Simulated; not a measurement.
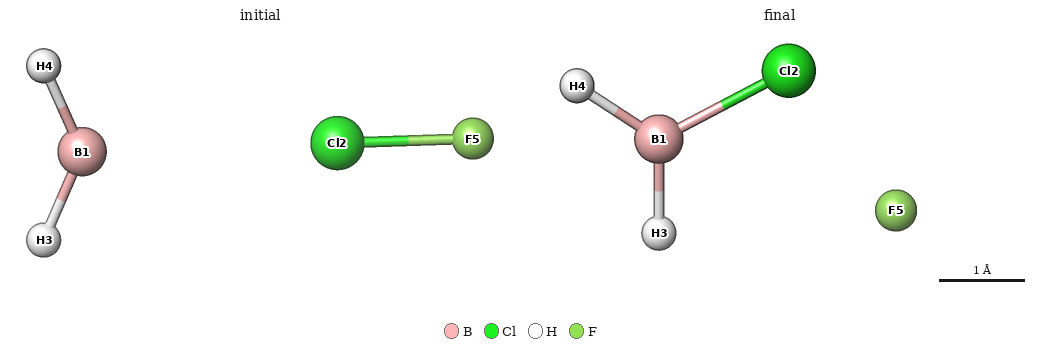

The structure of BH₂ClF (multiplicity 2) before (left) and after (right) a relaxation, at one scale.

The picture is a ball-and-stick view, seen at a tilt.

The run was meant to prepare an end point of a later path (reaction) calculation, from a guessed geometry; whether the relaxed structure still is that end point isn't judged here.

Theory: UKS PBE/cc-pVDZ. (collinear spin; force threshold 0.03 eV/Å; at most 50 steps)

### Describe what moved and what it gained.

F5 moves most after the best rigid fit: 1.45 Å. By element the largest moves are F 1.45 Å, Cl 1.26 Å, H 1.14 Å, B 0.69 Å. Near-neighbour distances that change, for instance: B1–Cl2 3.046 → 1.753 Å, Cl2–F5 1.615 → 2.239 Å, B1–H4 1.205 → 1.209 Å. New bonds form, among them: B1–Cl2 (3.05 → 1.75 Å). Bonds break, among them: Cl2–F5 (1.61 → 2.24 Å). Bond angles that change, for instance: H3–B1–H4 135.3° → 126.3°. After 18 accepted moves (20 points after the start) the energy has fallen by 71.7 kcal/mol. The largest force component goes from 3.9 to 0.017 eV/Å. The line search rejected the trial steps at points 11, 18 of the run, counted from 0.

Limits of the set-up: the start holds two separate molecules, 3.0 Å apart at their closest, whose relative position is a soft coordinate and is computed without a dispersion correction.

Timing: the PBE/cc-pVDZ relaxation behind this (5 atoms in its input) took 35 s (wall time) on one thread of Intel Xeon Platinum 8488C (Sapphire Rapids), with a peak memory of 0.16 GiB. The command was `dft run input.yaml --threads 1 --pin off --max-ram 2048MiB --backend cpu --events-out ev --progress --plain --runs-dir out`. The host was shared, so the time is rough. The program was a development build.
